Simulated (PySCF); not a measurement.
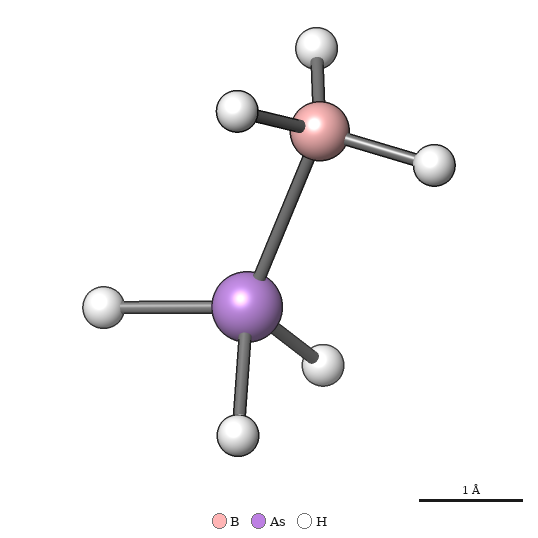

A ball-and-stick model of a molecule. Every bond is drawn as one stick, whatever its order.

The geometry was computed by an optimisation with PBE0-D3(BJ)/def2-SVP. No frequency run is at hand to confirm it as a minimum.

Count the atoms of each element.

Answer. AsBH6, 8 atoms: 1 arsenic, 1 boron and 6 hydrogen.

Name some functional groups or characteristic bonds that it holds.

Answer. Among them: B–H bond.

Does it have rings?

Answer. It has no ring.

What is its SMILES?

Answer. [BH3-][AsH3+]

Time and hardware: the PBE0-D3(BJ)/def2-SVP geometry optimisation behind this (8 atoms in its input) took 8.3 s (wall time) on one thread (processor not recorded).
